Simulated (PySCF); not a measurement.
**Frequency calculation, with input and output: SiH4O**

- system: SiH4O
- method: RKS PBE0-D4/def2-SVP, density fitting (PySCF 2.14.0)

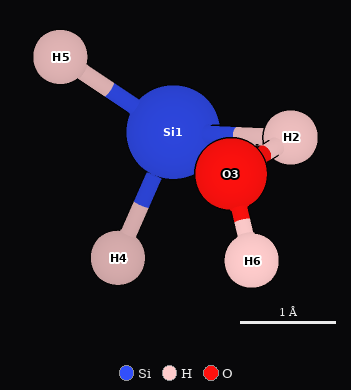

**Figure 1.** The input geometry (ball-and-stick view, seen at a tilt; atoms are numbered from 1 in the order of the input).

Summary

| quantity | value |
| --- | --- |
| outcome | converged |
| total energy | −9977.4980 eV |
| hardware | 4 threads of Oxide Virtual Turin-like, 27 GiB of memory available, shared host |
| wall time | 13 s (CPU time 47 s) |
| peak memory | 0.76 GiB |

Input
```python
import json, numpy as np
from pyscf import gto, scf, dft, mp, cc
EV, BOHR = 27.211386245988, 0.529177210903
mol = gto.M(atom="""
Si -0.626300 0.515100 -0.593300
H 1.014200 0.120000 -0.555900
O 1.067400 -0.247200 0.540500
H -1.507500 -0.647300 -0.379100
H -1.118400 1.458300 0.413300
H 1.170600 -1.198900 0.574500
""", basis="def2-svp", charge=0, spin=0, max_memory=7225, verbose=0)
def mean_field(mol, dm=None):
    mf = dft.RKS(mol, xc="pbe0").density_fit()
    mf.conv_tol = 1e-9; mf.grids.level = 4
    mf.kernel(dm0=dm)
    if not mf.converged: mf = mf.newton().run(mf.mo_coeff, mf.mo_occ)
    assert mf.converged
    return mf
def d4(mol):
    from pyscf.dispersion.dftd4 import DFTD4Dispersion
    real = gto.M(atom=[(mol.atom_pure_symbol(i), mol.atom_coord(i)) for i in range(6)], unit='B', charge=mol.charge, spin=None, basis='def2-svp', verbose=0)
    r = DFTD4Dispersion(real, xc="pbe0", atm=True).get_dispersion(grad=True); return r["energy"], r["gradient"]
def energy_and_gradient(mol, dm=None):
    mf = mean_field(mol, dm); e, g = d4(mol)
    return mf, (mf.e_tot + e) * EV, (mf.nuc_grad_method().kernel()[:6] + g) * EV / BOHR
out = {}
from pyscf.hessian import thermo
mf = mean_field(mol); n = mol.natm; h = mf.Hessian().kernel(); x0 = mol.atom_coords()
for i in range(n):
    for a in range(3):
        g = []
        for s in (1, -1):
            x = x0.copy(); x[i, a] += s * 0.005; g.append(d4(mol.set_geom_(x, unit='B', inplace=False))[1])
        h[i, :, a, :] += (g[0] - g[1]) / 0.01
for i in range(n): h[i, i] -= h[i].sum(0)  # translational sum rule: the analytic Hessian lacks the grid's response
w = thermo.harmonic_analysis(mol, h, imaginary_freq=False)['freq_wavenumber']; r = w[w > 0] * 1.239842e-4; T = [298.15, 498.15, 698.15, 898.15]
print("Vibrations: " + " ".join(f"{a:.2f}" for a in w) + f" cm⁻¹, zero-point energy {r.sum() / 2:.6f} eV")
A = [r.sum() / 2 + 8.617333e-5 * t * np.log(1 - np.exp(-r / 8.617333e-5 / t)).sum() for t in T]
out.update(energy=(mf.e_tot + d4(mol)[0]) * EV, converged=True, hessian=(h.transpose(0, 2, 1, 3).reshape(3 * n, -1) * EV / BOHR**2).round(5).tolist(), temperatures=T, free_energy=A)
out['s2'] = mf.spin_square()[0]; out['nelec'] = mol.nelec
print(f"Total energy {out['energy']:.6f} eV, <S^2> {out['s2']:.4f}")
json.dump(out, open("out.json", "w"), default=float)
```

Launch command:
```bash
OMP_NUM_THREADS=4 python run.py
```

Output
```
Vibrations: -773.29 -144.49 331.32 407.80 507.56 717.12 991.39 1274.77 1895.60 2324.87 2378.99 3980.53 cm⁻¹, zero-point energy 0.918099 eV
Total energy -9977.497968 eV, <S^2> 0.0000
```

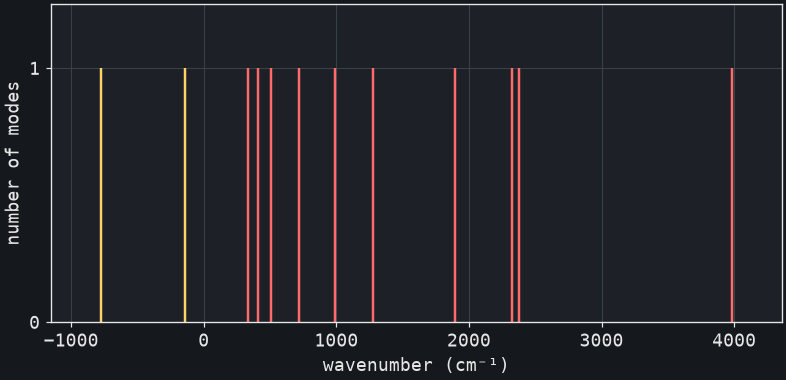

**Figure 2.** Harmonic vibrational wavenumbers from the force constants; neighbouring modes closer than 22 cm⁻¹ are counted in one stick, and imaginary ones are drawn at negative wavenumbers. 12 modes from 773i to 3981 cm⁻¹, 2 imaginary beyond 8i (773i, 144i cm⁻¹): not a minimum.
